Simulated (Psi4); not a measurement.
**CHBFO+ (SMILES [O+]#CBF) at revPBE/def2-SVPD**

Aim: the vertical singlet–triplet gap of CHBFO+ at revPBE/def2-SVPD, from 2 runs. 

The results are computed with Psi4 1.11.

2 further runs of the same task are left out: 2 set aside as unsound or not needed.

## Step 1: Starting point

CHBFO+ has 5 atoms, charge +1, and is taken as a singlet. As SMILES, `[O+]#CBF`. The shape is that of a GFN2-xTB optimisation.

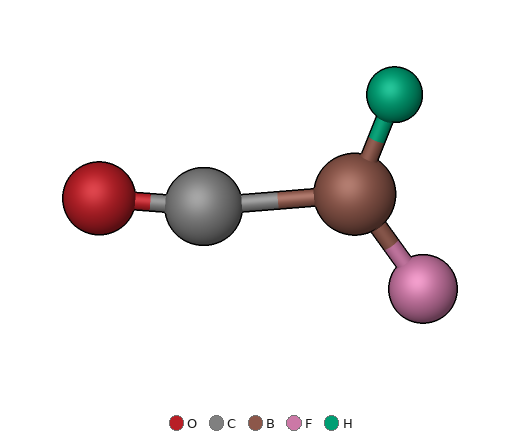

Viewed from a chosen angle; oxygen red, carbon grey, boron brown, fluorine pink, hydrogen teal.

## Step 2: Energy and forces at revPBE/def2-SVPD

File calc.in:

```
memory 1.6 GB

molecule {
  1 1
  O      0.93346801    -2.30183760     3.00160318
  C      0.27731731    -1.17193255     1.37821506
  B     -0.25116350     0.71924866    -0.91317236
  F     -2.29490230     0.53137209    -2.14765484
  H      1.33526158     2.22313050    -1.31897214
  units bohr
  symmetry c1
  no_reorient
  no_com
}

set basis def2-SVPD
set reference rks
set puream true
set e_convergence 1e-09
set d_convergence 1e-08
set scf_type pk
set dft_radial_points 99
set dft_spherical_points 590

e, wfn = gradient("revpbe", return_wfn=True)
oeprop(wfn, "QUADRUPOLE", "MAYER_INDICES", "MULLIKEN_CHARGES", title="REVPBE")
```

Launch:

```console
$ psi4 -i calc.in -o calc.out -n 1
```

calc.out:

```text
[...]
  Running in c1 symmetry.
[...]
  Nuclear repulsion =   88.964123079864905
[...]
  Multiplicity = 1
[...]
  Nalpha       = 14
  Nbeta        = 14
[...]
    Number of basis functions: 94
[...]
   @RKS iter   1:  -238.01053361307581   -2.72359e-02   4.62877e-03 ADIIS/DIIS
[...]
   @RKS iter  11:  -238.08008158052652   -4.26326e-13   2.15870e-09 DIIS
[...]
    Orbital Energies [Eh]
    ---------------------
    Doubly Occupied:
       1A    -24.575853     2A    -19.206313     3A    -10.358847
       4A     -6.900145     5A     -1.394106     6A     -1.391406
       7A     -0.873357     8A     -0.778505     9A     -0.753009
      10A     -0.749939    11A     -0.741818    12A     -0.688133
      13A     -0.683733    14A     -0.584943
[...]
  @RKS Final Energy:  -238.08008158052652
   => Energetics <=
    Nuclear Repulsion Energy =             88.9641230798649048
    One-Electron Energy =                -494.2241143154803922
    Two-Electron Energy =                 195.6095297101782364
    DFT Exchange-Correlation Energy =     -28.4296200550892770
    Empirical Dispersion Energy =           0.0000000000000000
    VV10 Nonlocal Energy =                  0.0000000000000000
    Total Energy =                       -238.0800815805265245
[...]
  -Total Gradient:
     Atom            X                  Y                   Z
    ------   -----------------  -----------------  -----------------
       1       -0.020994828208     0.037928493255    -0.053626218218
       2        0.017080384646    -0.020183634019     0.032864992739
       3       -0.009631254713    -0.018092750812     0.011402105441
       4        0.027471833424     0.008180231791     0.011045939897
       5       -0.013898926552    -0.007842785316    -0.001658565467
[...]
 Multipole Moments:
 ------------------------------------------------------------------------------------
     Multipole            Electronic (a.u.)      Nuclear  (a.u.)        Total (a.u.)
 ------------------------------------------------------------------------------------
 L = 1.  Multiply by 2.5417464519 to convert [e a0] to [Debye]
 Dipole X            :         11.6638435          -11.4430287            0.2208148
 Dipole Y            :         14.3965724          -14.8445735           -0.4480011
 Dipole Z            :         -6.4663762            7.0683883            0.6020121
 Magnitude           :                                                    0.7822293
 L = 2.  Multiply by 1.3450342976 to convert [e a0^2] to [Debye ang]
 Quadrupole XX       :        -70.5368476           56.9298577          -13.6069899
 Quadrupole XY       :         27.5858922          -28.0493248           -0.4634326
[...]
  Mulliken Charges: (a.u.)
   Center  Symbol    Alpha    Beta     Spin     Total
       1     O     4.02646  4.02646  0.00000 -0.05291
       2     C     2.66826  2.66826  0.00000  0.66349
       3     B     2.43409  2.43409  0.00000  0.13182
       4     F     4.55781  4.55781  0.00000 -0.11563
       5     H     0.31339  0.31339  0.00000  0.37323
   Total alpha = 14.00000, Total beta = 14.00000, Total charge =  1.00000
  Mayer Bond Indices:
[...]
```

It took 50 s on 1 thread of Intel Xeon Platinum 8488C (Sapphire Rapids), shared host; peak memory 0.71 GiB.

## Step 3: The triplet

File chbfo.json:

```json
{
  "schema_name": "qcschema_input",
  "schema_version": 1,
  "molecule": {
    "schema_name": "qcschema_molecule",
    "schema_version": 2,
    "symbols": ["O", "C", "B", "F", "H"],
    "geometry": [0.93346801, -2.3018376, 3.00160318, 0.27731731, -1.17193255, 1.37821506, -0.2511635, 0.71924866, -0.91317236, -2.2949023, 0.53137209, -2.14765484, 1.33526158, 2.2231305, -1.31897214],
    "molecular_charge": 1,
    "molecular_multiplicity": 3,
    "fix_symmetry": "c1",
    "fix_com": true,
    "fix_orientation": true
  },
  "driver": "gradient",
  "model": {
    "method": "revpbe",
    "basis": "def2-SVPD"
  },
  "keywords": {
    "reference": "uks",
    "puream": true,
    "e_convergence": 1e-09,
    "d_convergence": 1e-08,
    "scf_type": "pk",
    "dft_radial_points": 99,
    "dft_spherical_points": 590,
    "maxiter": 200
  }
}
```

Launch:

```console
$ psi4 --qcschema chbfo.json -n 1 --memory 1600MB
```

stdout, shortened:

```text
[...]
                   'protocols': {'error_correction': {'default_policy': True, 'policies': None},
                                 'native_files': 'none',
[...]
  Running in c1 symmetry.
[...]
  Nuclear repulsion =   88.964123079864905
[...]
  Multiplicity = 3
[...]
  Nalpha       = 15
  Nbeta        = 13
[...]
    Number of basis functions: 94
[...]
   @UKS iter   1:  -237.82365776897001    1.59640e-01   4.73410e-03 DIIS/ADIIS
[...]
   @UKS iter  16:  -237.91207778549688   -7.38964e-13   2.88225e-09 DIIS
[...]
   @S^2 Observed:                2.002651652E+00
[...]
  @UKS Final Energy:  -237.91207778549688
   => Energetics <=
    Nuclear Repulsion Energy =             88.9641230798649048
    One-Electron Energy =                -494.0904197398989481
    Two-Electron Energy =                 195.6008469416490243
    DFT Exchange-Correlation Energy =     -28.3866280671118751
    Empirical Dispersion Energy =           0.0000000000000000
    VV10 Nonlocal Energy =                  0.0000000000000000
    Total Energy =                       -237.9120777854968765
[...]
 Multipole Moments:
 ------------------------------------------------------------------------------------
     Multipole            Electronic (a.u.)      Nuclear  (a.u.)        Total (a.u.)
 ------------------------------------------------------------------------------------
 L = 1.  Multiply by 2.5417464519 to convert [e a0] to [Debye]
 Dipole X            :         11.5805095          -11.4430287            0.1374808
 Dipole Y            :         15.1711056          -14.8445735            0.3265321
 Dipole Z            :         -7.3068860            7.0683883           -0.2384977
 Magnitude           :                                                    0.4270894
[...]
  -Total Gradient:
     Atom            X                  Y                   Z
    ------   -----------------  -----------------  -----------------
       1       -0.034851534399     0.075976127912    -0.102265392187
       2        0.025251974213    -0.107187331192     0.127080752572
       3        0.006819067108     0.076852371793    -0.072826276652
       4        0.047276315332    -0.005752756422     0.038883150307
       5       -0.044468509060    -0.039898730806     0.009155901535
[...]
```

The result, in JSON:

```text
{
 "driver": "gradient",
 "model": {
  "method": "revpbe",
  "basis": "def2-SVPD"
 },
 "success": true,
 "return_result": [-0.03485153439899069, 0.0759761279123774, -0.10226539218676933, 0.02525197421308162, -0.10718733119194507, 0.12708075257169482, 0.006819067108293803, 0.07685237179284485, -0.07282627665197695, 0.047276315331657326, -0.0057527564215784505, 0.038883150306539827, -0.04446850905964192, -0.03989873080598877, 0.00915590153495293],
 "properties": {
  "calcinfo_nbasis": 94,
  "calcinfo_nmo": 94,
  "calcinfo_nalpha": 15,
  "calcinfo_nbeta": 13,
  "calcinfo_natom": 5,
  "nuclear_repulsion_energy": 88.9641230798649,
  "return_energy": -237.91207778549688,
  "return_gradient": [-0.03485153439899069, 0.0759761279123774, -0.10226539218676933, 0.02525197421308162, -0.10718733119194507, 0.12708075257169482, 0.006819067108293803, 0.07685237179284485, -0.07282627665197695, 0.047276315331657326, -0.0057527564215784505, 0.038883150306539827, -0.04446850905964192, -0.03989873080598877, 0.00915590153495293],
  "scf_one_electron_energy": -494.09041973989895,
  "scf_two_electron_energy": 195.60084694164902,
  "scf_xc_energy": -28.386628067111875,
  "scf_dipole_moment": [0.13748080279632902, 0.3265320808769303, -0.23849774884146324],
  "scf_total_energy": -237.91207778549688,
  "scf_total_gradient": [-0.03485153439899069, 0.0759761279123774, -0.10226539218676933, 0.02525197421308162, -0.10718733119194507, 0.12708075257169482, 0.006819067108293803, 0.07685237179284485, -0.07282627665197695, 0.047276315331657326, -0.0057527564215784505, 0.038883150306539827, -0.04446850905964192, -0.03989873080598877, 0.00915590153495293],
  "scf_iterations": 16
 }
}
```

It took 70 s on 1 thread of Intel Xeon Platinum 8488C (Sapphire Rapids), shared host; peak memory 0.71 GiB.

## Step 4: What came out

Level: revPBE/def2-SVPD.

| quantity | value |
| --- | --- |
| singlet: total energy | -238.08008 Eh |
| singlet: HOMO energy | -15.92 eV |
| singlet: LUMO energy | -11.77 eV |
| singlet: HOMO–LUMO gap | 4.14 eV |
| singlet: largest force on an atom | 3.546 eV/Å |
| triplet: total energy | -237.91208 Eh |
| triplet: HOMO energy (highest over α and β) | -11.91 eV |
| triplet: ⟨S²⟩ | 2.003 |
| triplet: largest force on an atom | 8.647 eV/Å |
| vertical energy of the triplet above the singlet | 4.572 eV |

What this shows: At this shape the triplet lies 4.57 eV (441 kJ/mol) above the singlet. The largest force (singlet) is 3.55 eV/Å: the shape isn't a stationary point for this species at this level. Mulliken charges (singlet) run from -0.12 on F4 to +0.66 on C2; in a basis this large or diffuse they mean little.
